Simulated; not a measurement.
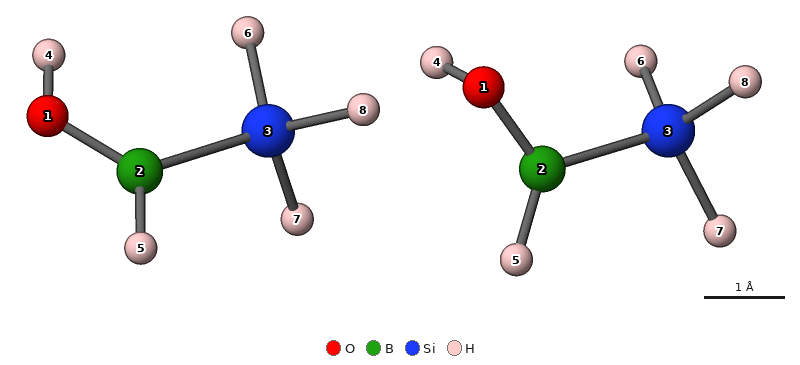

Two geometries of BSiH5O, drawn at one scale. One is the start of a relaxation, the other its converged end. Style: ball-and-stick. Shown at a tilt.

The calculation used an electronic-structure code, RKS PBE0-D4/cc-pVDZ. (no spin polarisation; force threshold 0.015 eV/Å; at most 40 steps)

> Which geometry has the lower energy?

The left one is the relaxed one. The run was meant to prepare an end point of a later path (torsion) calculation, from a guessed geometry; whether the relaxed structure still is that end point isn't judged here. Over 15 accepted moves (17 points after the start) the energy falls by 23.5 kcal/mol. Largest force component: 2.2 eV/Å at the start, 0.0014 eV/Å at the end. The line search rejected the trial steps at points 9, 16 of the run, counted from 0. The atom that moves furthest after the best rigid fit is H5 (0.85 Å). Largest moves by element: H 0.85 Å, O 0.74 Å, B 0.16 Å, Si 0.02 Å. Near-neighbour distances that change, for instance: B2–Si3 1.918 → 2.038 Å, Si3–H8 1.436 → 1.502 Å, O1–B2 1.405 → 1.353 Å, Si3–H6 1.475 → 1.507 Å. Among the angles between lasting bonds that change: B2–O1–H4 104.4° → 113.1°, O1–B2–H5 121.5° → 114.7°, O1–B2–Si3 118.0° → 123.6°. Among other motions, groups turn about O1–B2 by about 85°, B2–Si3 by about 60°.

The PBE0-D4/cc-pVDZ relaxation behind this (8 atoms in its input) needed 40 s of wall time on one thread of Intel Xeon Platinum 8375C (Ice Lake), with a peak memory of 0.15 GiB. Command: `dft run input.yaml --threads 1 --pin off --max-ram 2048MiB --backend cpu --events-out ev --progress --plain --runs-dir out`. The host was shared, and the program was a development build.
